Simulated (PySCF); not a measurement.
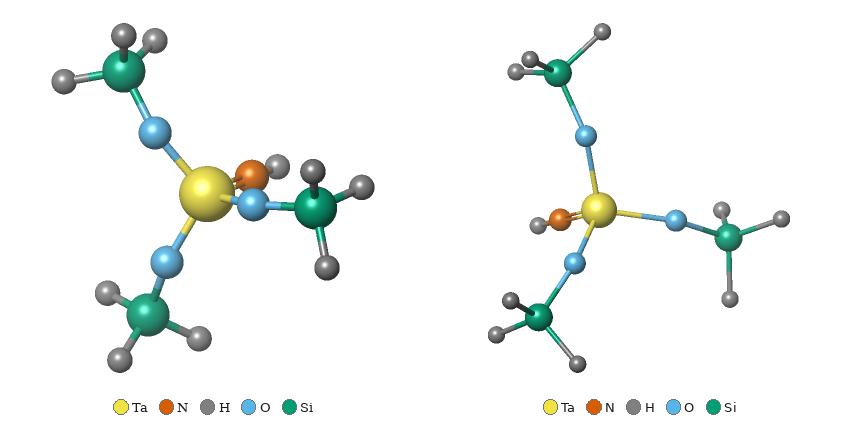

(Drawn from a calculation with PySCF.)

Both panels show the same species.

The species is neutral and a spin singlet.

**Give the formula.**

H10NO3Si3Ta, 18 atoms: 10 hydrogen, 1 nitrogen, 3 oxygen, 3 silicon and 1 tantalum.

**Name some functional groups or characteristic bonds that it holds.**

Among them: Si–H bond, Si–O bond.

The PBE0-D3(BJ)/def2-SVP geometry optimisation behind this (18 atoms in its input) took 16 min on one thread of AMD EPYC, with a peak memory of 0.89 GiB. The host was shared, so the time is rough.
